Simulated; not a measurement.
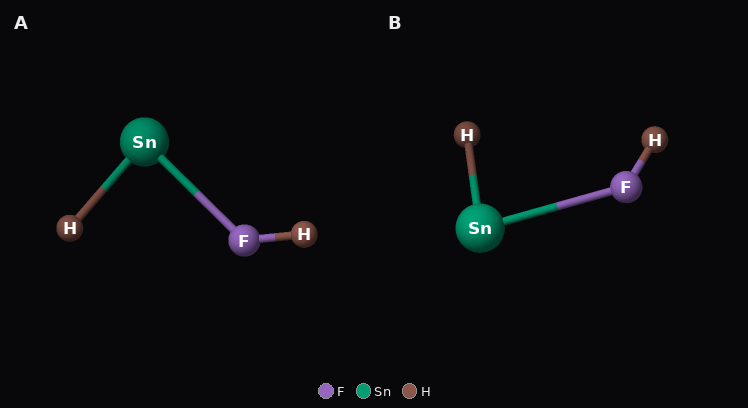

2 stationary structures of one formula. The species has charge +1 and is a spin singlet. Geometries: PBE-D4/def2-SVP. Electronic energies: PBE-D4/def2-SVP, without zero-point energy. No frequency run is at hand to confirm each as a minimum.

Which structure is the most stable?

B is lowest (Cs); A lies 0.4 kcal/mol above it (Cs).

Time and hardware: of two timed runs behind this (inputs of 4 atoms), the shorter took 3.6 s of wall time and the longer 6.5 s, on 2 threads of Arm Neoverse V1. The hosts were shared, so the times are rough. The program was a development build.
